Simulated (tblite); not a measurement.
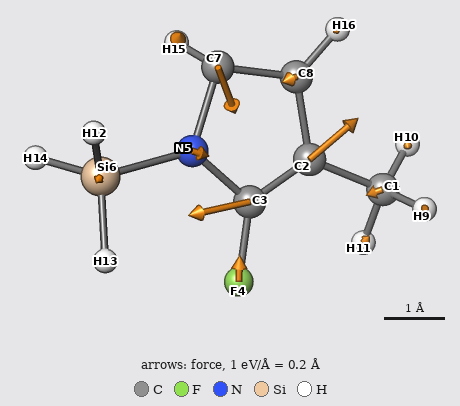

Starting geometry of C$_{5}$H$_{8}$FNSi (charge +1, multiplicity 2) with the computed forces as orange arrows. The picture is a ball-and-stick view, seen at a tilt.

The calculation used GFN2-xTB geometry optimisation, gas phase (tblite 0.8.0). 

> What follows when this structure is relaxed?

It isn't relaxed: the largest force vector, on C3, is 6.08 eV/Å. The final displacements follow the starting forces only in part (cosine between the two patterns 0.36). H15 moves most after the best rigid fit: 0.90 Å. Largest moves by element: H 0.90 Å, C 0.28 Å, F 0.21 Å, N 0.09 Å, Si 0.08 Å. Some distances before and after: C2–C3 1.319 → 1.440 Å, C7–C8 1.495 → 1.374 Å, C3–N5 1.430 → 1.323 Å, N5–C7 1.479 → 1.389 Å. Among the angles between lasting bonds that change: C8–C7–H15 105.6° → 129.4°, N5–C7–H15 103.1° → 119.8°, N5–C7–C8 100.8° → 110.8°. After 61 geometry steps the energy has fallen by 229.0 kJ/mol. The run took 0.43 s on 1 thread of Arm Neoverse V1, with other jobs on the host.
